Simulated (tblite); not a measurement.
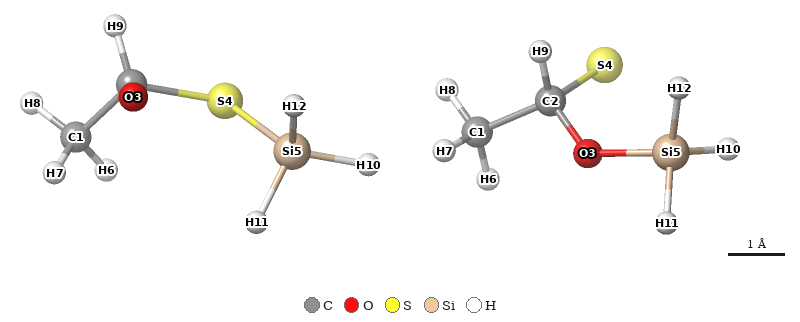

Two geometries of C2H7OSSi (multiplicity 2), drawn at one scale. One is the start of a relaxation, the other its converged end. A ball-and-stick model, seen at a tilt.

All numbers below come from GFN2-xTB geometry optimisation, gas phase (tblite). 

> Which of the two is the end point?

The right one is the relaxed one. After 96 geometry steps the energy has fallen by 2.390 eV. O3 moves most after the best rigid fit: 1.62 Å. By element the largest moves are O 1.62 Å, S 1.13 Å, H 0.95 Å, Si 0.56 Å, C 0.46 Å. Among the contacts that change: O3–Si5 3.071 → 1.630 Å, S4–Si5 2.139 → 3.397 Å, C1–H8 1.122 → 1.087 Å, C2–O3 1.406 → 1.371 Å. New bonds form, among them: O3–Si5 (3.07 → 1.63 Å). Bonds break, among them: S4–Si5 (2.14 → 3.40 Å). Bond angles that change, for instance: H11–Si5–H12 107.3° → 114.3°, S4–C2–H9 109.8° → 103.8°, H10–Si5–H11 109.7° → 114.3°. Among other motions, groups turn about C1–C2 by about 60°. The run took 0.57 s on 1 thread of Arm Neoverse V1, on a shared host.
